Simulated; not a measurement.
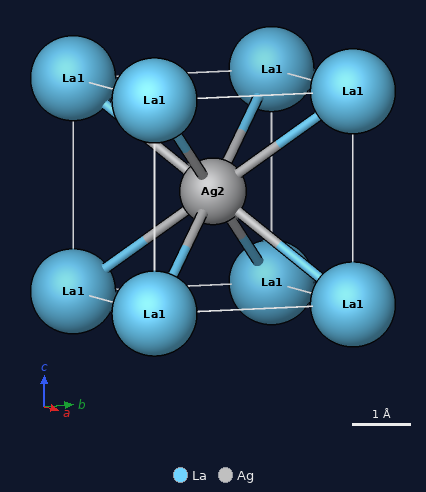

The structure as given in the input (ball-and-stick view of the cell of the calculation, seen slightly off an axis; atoms are numbered from 1 in the order of the input). Near neighbours in the crystal (not all of them lie inside the picture): La has 8 Ag at 3.26 Å; Ag has 8 La at 3.26 Å.

**LaAg: single-point calculation**

System: LaAg (2 atoms in the cell).
Method: DFT, PBEsol, plane waves, PAW, spin-orbit coupling.

The structure was built on a prototype by a generator; it need not be a known phase. Figures and captions count atoms from 1; the log counts them from 0 in places.

### The program's output
```
Warning: basis.ecutwfc = 200.00368890801178 eV is below the records' recommended 420 eV, and the density's cutoff is lower with it unless basis.ecutrho_ratio is high enough to keep the records' density cutoff: compare with a run at a higher cutoff
Warning: basis.ecutrho_ratio = 4 (ecutrho = 800.0147556320471 eV) is below the records' recommended 1680 eV
Engine: dft, x86_64-unknown-linux-gnu
Pseudopotentials: kind: paw_fr
Pseudopotential: La, paw_fr, valence charge 11, recommended cutoff 420 eV (normal), La.paw#standard-fr
Pseudopotential: Ag, paw_fr, valence charge 19, recommended cutoff 420 eV (normal), Ag.paw#standard-fr
Functional definition: PBEsol
  exchange = pbesol_x
  correlation = pbesol_c
non-collinear run that drives no moment, with spin-orbit: no starting moment large enough to seed its density (crystal.atoms[].spin), no starting occupations that ask for one, no magnetisation constraint and no magnetic field, so the semilocal B_xc is pinned to zero
Crystal: 2 atoms, lattice volume = 53.157 Å³
Basis set: ecut = 200.00368890801178 eV, 341 PW (Γ), exchange–correlation on 36×36×36 points (8 copies of the dense FFT grid, shifted against one another)
Bands: 38, of which v1, the nominal top of the filled ones, is band 30 counted from 1 (29 counted from 0)
Symmetry: 48 space group operations + 48 with time reversal
Magnetic group: BNS 221.93 (UNI 1595), of the structure as read, at distance tolerance 3.8e-5 Å
k-points: 35 of 512
Projection manifold: j_resolved (fully-relativistic pseudo-atomic orbitals)
Non-local potential: La, projectors of the file, l = 0: 3, l = 1: 4, l = 2: 4, l = 3: 6
Non-local potential: Ag, projectors of the file, l = 0: 3, l = 1: 4, l = 2: 4, l = 3: 2
PAW form: soft (Blöchl's): semilocal exchange-correlation on the pseudo side does not see the compensation charge
PAW frozen core: La, regenerated for the run's functional, and the local potential with it (the file was generated under x = pbe(κ = 0.804, μ = 0.2195149727645171), c = pbe(β = 0.06672455060314922))
PAW frozen core: Ag, regenerated for the run's functional, and the local potential with it (the file was generated under x = pbe(κ = 0.804, μ = 0.2195149727645171), c = pbe(β = 0.06672455060314922))
PAW one-centre angular grid: La, 590 points (default); XC on 64 Gauss nodes
PAW one-centre angular grid: Ag, 590 points (default); XC on 96 Gauss nodes
Initial density: superposition of atomic densities (chi_scale 0.1, normalization cell, long waves kept (reshape's long-wave potential 0.00 eV rms))
Initial wavefunctions: pseudopotential atomic-orbital guess
Functional: x = pbesol(κ = 0.804, μ = 0.12345679012345678), c = pbesol(β = 0.046)
SCF iter   1: F=—  HF=-13689.058867 eV  |F-HF|=—  |Δ(HF+E_count)|=         —  Δρ=3.01e-1  dr2=6.80e1  dr2_m=0.00e0 (ungated)  ethr=3.10e-3  |M|=0.00e0 ∫|m|=0.00e0 μB  |m|>n=0.0e0 m-floor=0.0e0 τ_xc=0.0e0  β_m=0.70  ⟨swp⟩=5.1  Hψ=3104  notcnv=0
preconditioner: auto → Kerker (q_TF=auto, 2.480 Å⁻¹)  [metal: Δε(μ)=0.019 eV  Ē_g=7.843 eV  σ=0.050 eV  W_gap=0.21  n_scr=18 (ndim 8)  ℏωp=22.8 eV  f_vac=0.000  D(μ)=4.25/eV (n_scr^D=56)]
spin=Noncollinear: Kerker preconditioning applied to the charge; magnetization (m_x, m_y, m_z) channels mix plain (no charge-response kernel on spin).
SCF iter   2: F=—  HF=-13682.794959 eV  |F-HF|=—  |Δ(HF+E_count)|=    6.26e0  Δρ=1.39e-1  dr2=1.13e1  dr2_m=0.00e0 (ungated)  ethr=3.10e-3  |M|=0.00e0 ∫|m|=0.00e0 μB  |m|>n=0.0e0 m-floor=0.0e0 τ_xc=0.0e0  β_m=0.70  ⟨swp⟩=3.9  Hψ=2365  notcnv=0  defer=98  κ⁻¹=1.0e0(r=1)
SCF iter   3: F=—  HF=-13680.623789 eV  |F-HF|=—  |Δ(HF+E_count)|=    2.17e0  Δρ=5.06e-2  dr2=1.98e0  dr2_m=0.00e0 (ungated)  ethr=3.10e-3  |M|=0.00e0 ∫|m|=0.00e0 μB  |m|>n=0.0e0 m-floor=0.0e0 τ_xc=0.0e0  β_m=0.70  ⟨swp⟩=2.7  Hψ=1500  notcnv=0  defer=94  κ⁻¹=3.7e-3(r=2)
SCF iter   4: F=—  HF=-13680.267993 eV  |F-HF|=—  |Δ(HF+E_count)|=   3.56e-1  Δρ=2.37e-2  dr2=5.05e-1  dr2_m=0.00e0 (ungated)  ethr=3.10e-3  |M|=0.00e0 ∫|m|=0.00e0 μB  |m|>n=0.0e0 m-floor=0.0e0 τ_xc=0.0e0  β_m=0.70  ⟨swp⟩=2.3  Hψ=1158  notcnv=0  defer=96  κ⁻¹=3.2e-5(r=3)
SCF iter   5: F=—  HF=-13680.139485 eV  |F-HF|=—  |Δ(HF+E_count)|=   1.29e-1  Δρ=2.34e-3  dr2=6.21e-3  dr2_m=0.00e0 (ungated)  ethr=1.68e-3  |M|=0.00e0 ∫|m|=0.00e0 μB  |m|>n=0.0e0 m-floor=0.0e0 τ_xc=0.0e0  β_m=0.70  ⟨swp⟩=2.4  Hψ=1123  notcnv=0  defer=100  κ⁻¹=1.9e-7(r=4)
SCF iter   6: F=—  HF=-13680.139247 eV  |F-HF|=—  |Δ(HF+E_count)|=   2.38e-4  Δρ=2.24e-3  dr2=5.55e-3  dr2_m=0.00e0 (ungated)  ethr=2.07e-5  |M|=0.00e0 ∫|m|=0.00e0 μB  |m|>n=0.0e0 m-floor=0.0e0 τ_xc=0.0e0  β_m=0.70  ⟨swp⟩=1.1  Hψ=697  notcnv=0  defer=100  κ⁻¹=1.8e-8(r=5)
SCF iter   7: F=—  HF=-13680.138172 eV  |F-HF|=—  |Δ(HF+E_count)|=   1.08e-3  Δρ=1.04e-3  dr2=1.12e-3  dr2_m=0.00e0 (ungated)  ethr=1.85e-5  |M|=0.00e0 ∫|m|=0.00e0 μB  |m|>n=0.0e0 m-floor=0.0e0 τ_xc=0.0e0  β_m=0.70  ⟨swp⟩=2.0  Hψ=916  notcnv=0  defer=100  κ⁻¹=8.5e-10(r=6)
SCF iter   8: F=—  HF=-13680.137888 eV  |F-HF|=—  |Δ(HF+E_count)|=   2.84e-4  Δρ=2.69e-4  dr2=7.09e-5  dr2_m=0.00e0 (ungated)  ethr=3.72e-6  |M|=0.00e0 ∫|m|=0.00e0 μB  |m|>n=0.0e0 m-floor=0.0e0 τ_xc=0.0e0  β_m=0.70  ⟨swp⟩=2.0  Hψ=853  notcnv=0  defer=100  κ⁻¹=6.9e-10(r=7)
SCF iter   9: F=—  HF=-13680.137867 eV  |F-HF|=—  |Δ(HF+E_count)|=   2.16e-5  Δρ=5.47e-5  dr2=2.54e-6  dr2_m=0.00e0 (ungated)  ethr=2.36e-7  |M|=0.00e0 ∫|m|=0.00e0 μB  |m|>n=0.0e0 m-floor=0.0e0 τ_xc=0.0e0  β_m=0.70  ⟨swp⟩=2.0  Hψ=888  notcnv=0  defer=100  κ⁻¹=5.8e-10(r=7)
SCF iter  10: F=-13680.137866 eV  HF=-13680.137866 eV  |F-HF|=2.25e-9  |Δ(HF+E_count)|=   4.82e-7  Δρ=4.25e-6  dr2=7.66e-9  dr2_m=0.00e0 (ungated)  ethr=3.33e-10  |M|=0.00e0 ∫|m|=0.00e0 μB  |m|>n=0.0e0 m-floor=0.0e0 τ_xc=0.0e0  ⟨swp⟩=11.5  Hψ=3247  notcnv=0
SCF 1 converged in 10 iterations: F = -13680.137866 eV  dr2 = 7.66e-9
  greatest PAW one-centre occupation: 1.032 electrons in one spin orbital (limit 2), on the Ag atom at site 1 (counted from 0), in its partial waves of l = 2
```

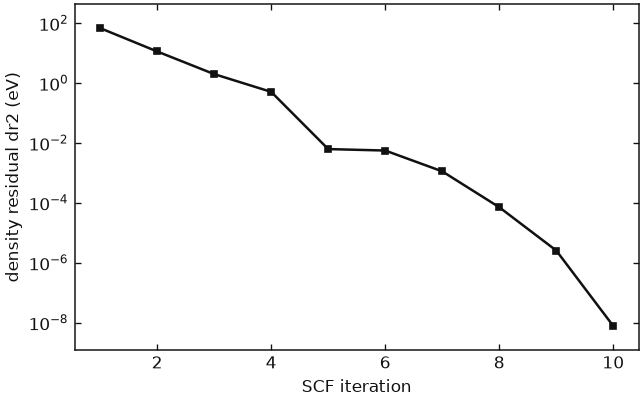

Convergence of the self-consistent field: density residual dr2 against the SCF iteration. The residual falls at every step.

```
SCF converged after 10 iterations
Stability not checked: this state was not tested for a lower state beside it, because the mixer in use, unlike msr1, does not test its closes by its own steps (another_mixer; see scf.mixing.algorithm and scf.lower_state_search)
Magnetization: |M| = 0.0000 μB,  M = (+0.0000, +0.0000, +0.0000) μB
Absolute magnetization: 0.0000 μB (∫|m|)
  site 0: m = (+0.0000, +0.0000, +0.0000) μB, |m| = 0.0000 μB  (R = 1.34 Å)
  site 1: m = (+0.0000, +0.0000, +0.0000) μB, |m| = 0.0000 μB  (R = 1.34 Å)
Free energy (F): -13680.137866 eV
Harris-Foulkes:  -13680.137866 eV  (|F-HF|=2.25e-9)
Internal energy: -13680.133852 eV  (E = F + TS)
E sigma→0 (E₀):  -13680.135859 eV
Entropy (-TS):   -0.004015 eV (-2.007 meV/atom)
Fermi energy:    13.418002 eV
--- Per-component energies (eV) ---
  E_band       = -363.313182
  E_kinetic    = 752.517331
  E_local      = -3261.321037  (includes V_loc(G=0)·N_el)
  E_nonlocal   = 148.526375
  E_hartree    = 1429.874780
  E_xc         = -328.473120
  E_vxc        = -389.951734  (∫ρ·V_xc dr)
  E_paw        = -9161.184118  (= ΣΔE_a)
  E_vpaw       = -472.837875  (= ΣTr[D̂ρ^β])
  E_aug_tail   = 0.005116  (compensation charges beyond the density's cutoff)
  E_ewald      = -3260.574464
  E_core_change = 0.495286  (= ΣΔE_core)
  E_smearing   = -0.004015  (= −TS)
  E_closure    = -0.000000  (closes the sum)
  Σ components = -13680.137866   (vs F -13680.137866, Δ=0.00e0)
--- Forces (eV/Å), atoms counted from 1 ---
  atom   1  La    -0.00000000    -0.00000000     0.00000000
  atom   2  Ag     0.00000000    -0.00000000     0.00000000
  max |Σ_I F_I| component: 9.01e-29 eV/Å
--- Stress (GPa, compression-positive) ---
       -0.545684       0.000000      -0.000000
        0.000000      -0.545684       0.000000
        0.000000       0.000000      -0.545684
  P = ⅓ Tr σ = -0.5457 GPa (-5.457 kbar)
```

The run was set up as follows.

### Input file
```yaml
crystal:
  lattice:
    - [3.7600005659, 0.0, 0.0]
    - [0.0, 3.7600005659, 0.0]
    - [0.0, 0.0, 3.7600005659]
  atoms:
    - { symbol: La, position: [0.0, 0.0, 0.0] }
    - { symbol: Ag, position: [0.5, 0.5, 0.5] }
basis:
  ecutwfc: "14.7 Ry"
  ecutrho_ratio: 4
kpoints:
  mp_grid: { grid: [8, 8, 8] }
hamiltonian:
  xc: pbesol
scf:
  occupations: { method: gaussian, width: 0.05 }
  mixing: { algorithm: anderson, beta: 0.7 }
output:
  forces: true
  stress: true
magnetization:
  noncollinear: true
  spin_orbit: true
```

Launch command:
```bash
dft run input.yaml --threads 4 --pin off --max-ram 9216MiB --backend cpu --events-out ev --progress --plain --runs-dir out
```

### Summary

```json
{"quantity": "outcome", "value": "converged"}
{"quantity": "space group (tolerance 0.01 Å)", "value": "Pm-3m (221)"}
{"quantity": "electrons treated", "value": "30"}
{"quantity": "free energy", "value": "−13680.1379 eV"}
{"quantity": "Fermi energy", "value": "13.418 eV"}
{"quantity": "net moment of the cell", "value": "0.00 μB"}
{"quantity": "integrated absolute moment", "value": "0.00 μB"}
{"quantity": "pressure", "value": "−0.55 GPa"}
{"quantity": "largest force (length of the vector)", "value": "under 0.001 eV/Å"}
{"quantity": "hardware", "value": "4 threads of AMD EPYC (Zen 5), 16 GiB of memory available, shared host"}
{"quantity": "wall time", "value": "0.82 s (CPU time 2.4 s)"}
{"quantity": "peak memory", "value": "0.53 GiB"}
```

### Remarks

Settings chosen away from the usual ones: scf.mixing.algorithm = "anderson", scf.mixing.beta = 0.7, basis.ecutwfc = "14.7 Ry". These settings are looser than, or depart from, a standard set-up, so the numbers are not reference values for this system. The program warns: the cutoff is below the recommended one.
